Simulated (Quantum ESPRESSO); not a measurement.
# P, As and Sb side by side

P, As and Sb in single layers of one structure, each from a PBE calculation by Quantum ESPRESSO. They differ in one element alone, P, As and Sb, which stand in one column of the periodic table. Each panel has its zero at its own valence-band top.

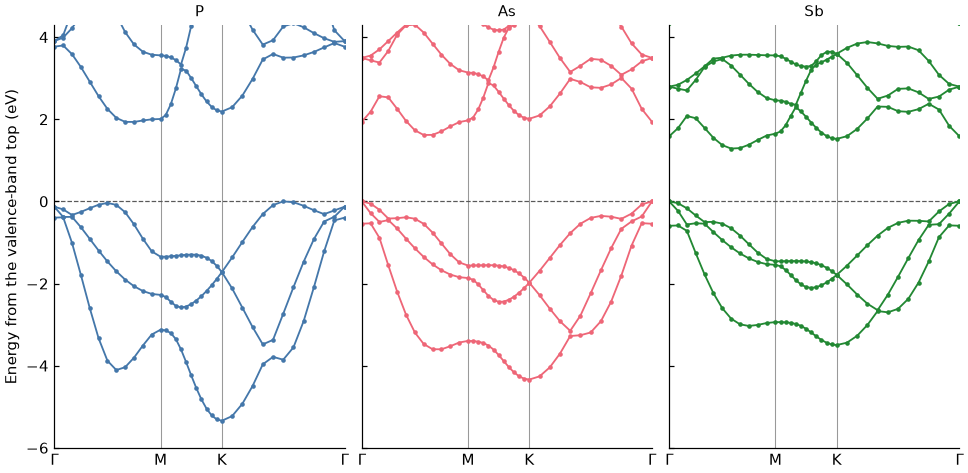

```
compound  a (Å)  gap on the path (eV)      kind                                     valence top                               conduction bottom
       P   3.28                  1.93  indirect  between K and Γ (about 50 % of the way from K)  between M and Γ (about 25 % of the way from M)
      As   3.61                  1.62  indirect                                               Γ  between M and Γ (about 42 % of the way from M)
      Sb   4.12                  1.29  indirect                                               Γ  between M and Γ (about 42 % of the way from M)
```

From P to Sb the gap falls at each step, from 1.93 to 1.29 eV. All three gaps are indirect on this path. Spin–orbit coupling is left out, which matters most for the heaviest of them.

Wall times in the study that this comes from, which may hold more runs than are used here (Quantum ESPRESSO's pw.x, PBE, 2 atoms, cutoff 40 Ry), on shared hosts:

| run | formula | k-mesh | hardware | wall time |
| --- | --- | --- | --- | --- |
| SCF | P | 12×12×1 | 4 MPI ranks of Arm Neoverse V1 | 4.8 s |
| bands at fixed density | P | – | 4 MPI ranks of Arm Neoverse V1 | 11 s |
| SCF | As | 12×12×1 | 4 MPI ranks of Arm Neoverse V1 | 8.7 s |
| bands at fixed density | As | – | 4 MPI ranks of Arm Neoverse V1 | 14 s |
| SCF | Sb | 12×12×1 | 4 MPI ranks of Arm Neoverse N1 | 20 s |
| bands at fixed density | Sb | – | 4 MPI ranks of Arm Neoverse N1 | 21 s |

Each time is that of one step. Some steps read the files of earlier runs, which need not all be listed here.

[This study's Quantum ESPRESSO runs used version 7.5.]
